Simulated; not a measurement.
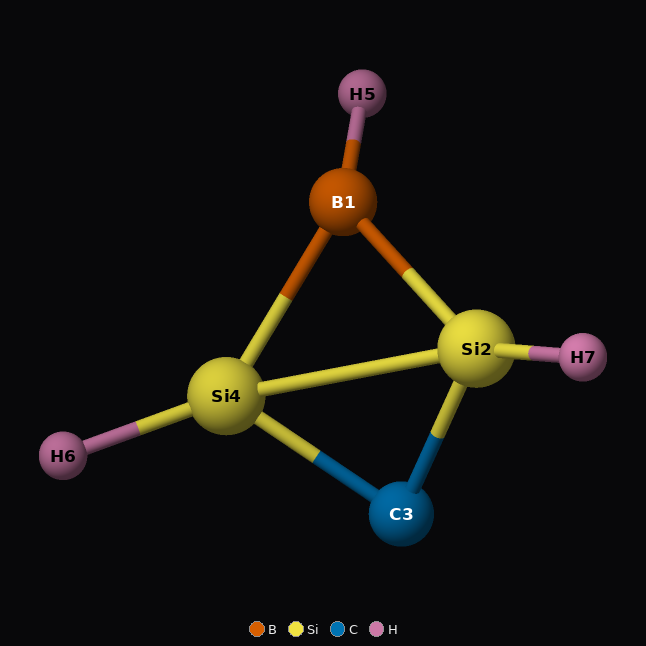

The computed structure is the end point of a PBE-D4/def2-SVP optimisation. No frequency run is at hand to confirm it as a minimum.

Give these bond angles: Si2–B1–Si4, Si2–B1–H5, Si2–C3–Si4, B1–Si2–Si4, B1–Si2–C3, B1–Si2–H7, C3–Si2–Si4, Si4–Si2–H7, C3–Si2–H7.

```json
{"angle": "Si2–B1–Si4", "degrees": "76.1"}
{"angle": "Si2–B1–H5", "degrees": "136.1"}
{"angle": "Si2–C3–Si4", "degrees": "82.7"}
{"angle": "B1–Si2–Si4", "degrees": "52.0"}
{"angle": "B1–Si2–C3", "degrees": "92.9"}
{"angle": "B1–Si2–H7", "degrees": "140.8"}
{"angle": "C3–Si2–Si4", "degrees": "48.6"}
{"angle": "Si4–Si2–H7", "degrees": "149.6"}
{"angle": "C3–Si2–H7", "degrees": "125.6"}
```

The run behind this (7 atoms in its input) took 16 s of wall time on 2 threads of Arm Neoverse V1. The host was shared, and the program was a development build.
